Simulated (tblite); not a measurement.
## Frequency calculation, with input and output: C5H8B2

C5H8B2, computed with GFN2-xTB harmonic vibrations, gas phase (tblite 0.8.0).

It belongs to a series of runs on one base structure; here: H on C replaced by BH2.

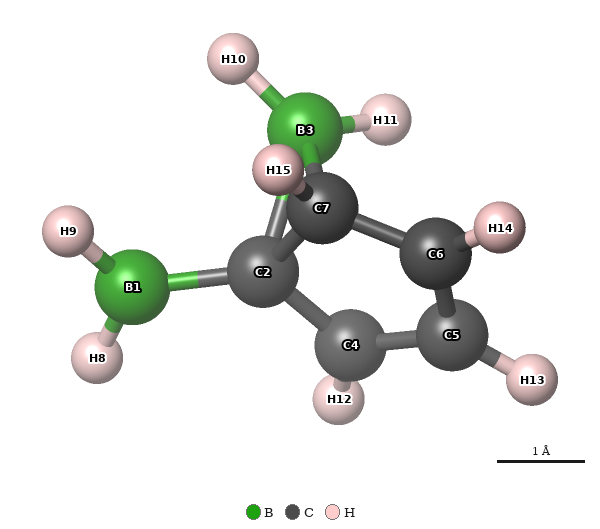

*The input geometry (ball-and-stick view, seen at a tilt; atoms are numbered from 1 in the order of the input).*

Bond lengths as drawn: B–C 1.53 to 1.73 Å, B–H 1.17 Å, C–C 1.38 to 1.49 Å and C–H 1.08 Å.

**Input**
```
{"job": {"kind": "ir", "xc": "GFN2-xTB", "basis": "xTB"}, "charge": 0, "multiplicity": 1}
B     -1.605966    -1.351958    -0.437396
C     -0.393204    -0.454215    -0.211076
B     -0.854215     1.206004    -0.020313
C      0.818352    -0.467284    -0.969976
C      1.860063     0.058907    -0.229687
C      1.367531     0.458970     1.006807
C     -0.024136     0.218095     1.061267
H     -1.645874    -2.039830    -1.383978
H     -2.473407    -1.387097     0.346326
H     -1.976489     1.432152     0.225817
H     -0.229366     1.975719    -0.642358
H      0.889334    -0.818492    -1.984660
H      2.874183     0.180834    -0.566554
H      1.947578     0.906781     1.795997
H     -0.558800     0.089403     1.987871
```

The first line tells a small driver script what to run in tblite; the rest is the geometry in Å.

Hardware: 1 CPU thread, shared host.

Run as:
```bash
OMP_NUM_THREADS=1 python <driver script> task.json out
```

**The program's output**
```
mode    cm-1     km/mol
  1     155.4      0.58
  2     231.2      1.38
  3     249.1      0.54
  4     285.4      0.99
  5     334.3      0.15
  6     501.8      6.20
  7     542.4      0.33
  8     605.0      0.43
  9     648.8     11.59
 10     738.3     30.91
 11     782.4      8.86
 12     792.1     18.02
 13     807.8     13.39
 14     823.3      9.09
 15     832.4    127.02
 16     844.4     64.38
 17     858.8      6.39
 18     872.4      1.93
 19     903.8     59.74
 20     926.6     59.83
 21    1068.5      3.57
 22    1080.8      6.39
 23    1101.1      2.62
 24    1165.4     13.21
 25    1183.0     31.23
 26    1196.8     49.13
 27    1271.9     38.09
 28    1312.8     35.61
 29    1364.3    190.42
 30    1427.6      9.25
 31    1481.2     40.92
 32    2624.3    140.06
 33    2632.5    136.56
 34    2656.8     73.81
 35    2665.0    186.70
 36    3097.7      9.71
 37    3113.6     20.92
 38    3122.0     34.94
 39    3135.2     41.50
```

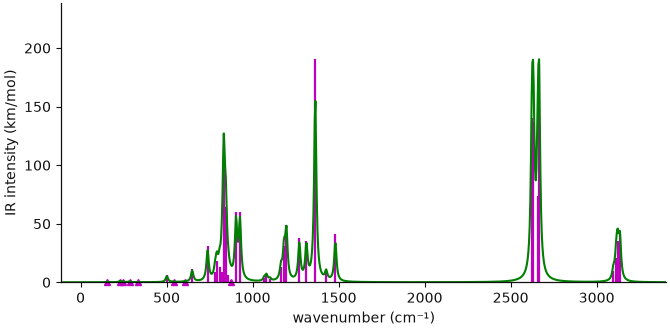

*Harmonic infrared spectrum, unscaled: sticks (degenerate modes added up, dark ones marked on the axis) with a Lorentzian envelope of 16 cm⁻¹ full width, scaled to the tallest stick.*

39 modes from 155 to 3135 cm⁻¹, none imaginary. The strongest line is at 1364 cm⁻¹ (190 km/mol).

**Key numbers**

- outcome: converged
- total energy: −468.0075 eV
- zero-point energy: 70.6730 kcal/mol
- wall time: 0.6 s
- peak memory: 0.18 GiB

Hardware: one thread of Arm Neoverse N1. The machine was shared with other jobs.
